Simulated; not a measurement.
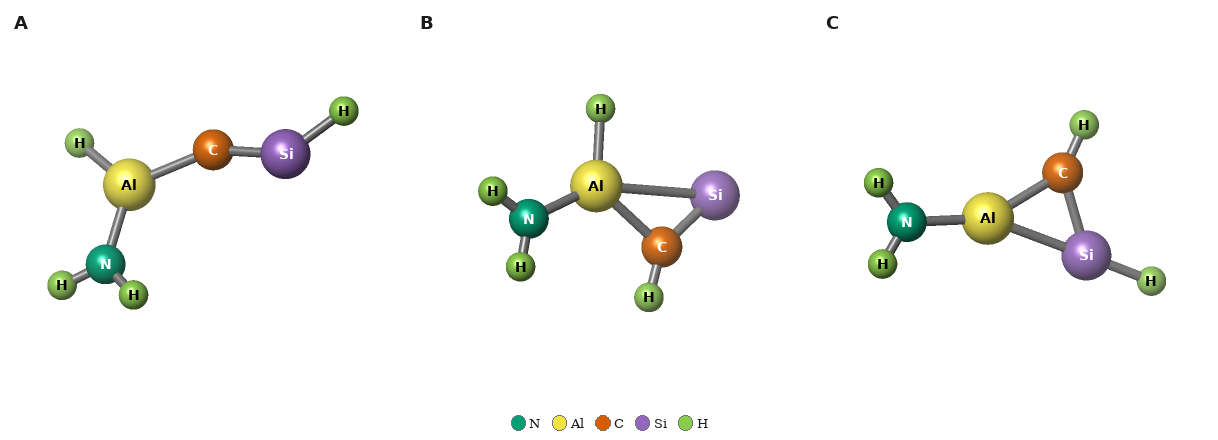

3 stationary structures of one formula. Geometries: PBE0-D4/def2-TZVP. Electronic energies: r2SCAN-D4/def2-TZVPP, without zero-point energy. No frequency run is at hand to confirm each as a minimum. Each is one conformer, not always the lowest.

Rank them by energy, lowest first.

Answer. B is lowest (Cs); C lies 0.260 eV above it (Cs), A lies 1.754 eV above it (Cs).

Run times: 3 timed runs behind this (r2SCAN-D4/def2-TZVPP; inputs of 8 atoms) took 5 to 5.5 s of wall time each, on 2 threads of Arm Neoverse V2. The hosts were shared with other jobs. The program was a development build.
